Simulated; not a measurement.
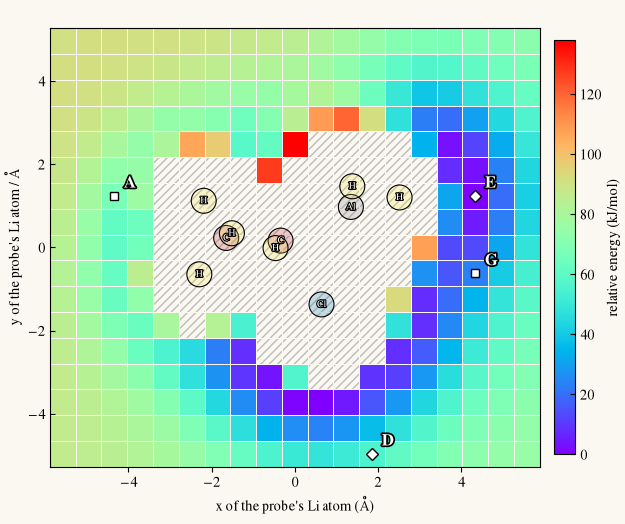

C₂H₆AlCl (SMILES C[CH]([AlH2])Cl) with the probe Li+. The probe is moved over the molecule's main plane. Coordinates scanned: (1) x of the probe's Li atom; (2) y of the probe's Li atom. Nothing is relaxed (molecule and probe rigid). The scan uses a 19 × 17 grid. At 78 points there is no value (left out of the scan, as a rule where atoms come close). Points are written as (first, second). All energies are given in kJ/mol relative to the lowest grid point. Energies and slopes of some neighbouring points disagree (a jump in structure or state, or too coarse a mesh). Theory: RKS PBE0-D4/def2-SVP.

In the figure: one coloured cell a grid point, labelled circles for the molecule's atoms, projected on the plane, hatched blanks where no value was computed, lettered points.

Is D the lowest point of the computed grid?

Answer. No. D lies 55 kJ/mol above the lowest grid point, which is at (4.34 Å, 1.24 Å) [nearest 1 H at 2.03 Å].

Rank the lettered points by energy, lowest first.

Answer. E (0 kJ/mol), G (23 kJ/mol), D (55 kJ/mol), A (67 kJ/mol).

Timing: the run behind this (11 atoms in its input) needed 22 min of wall time on one thread of Arm Neoverse V2. The command was `dft run input.yaml --threads 1 --pin off --max-ram 2560MiB --backend cpu --events-out ev --progress --plain --runs-dir out`. The host was shared, and the program was a development build.
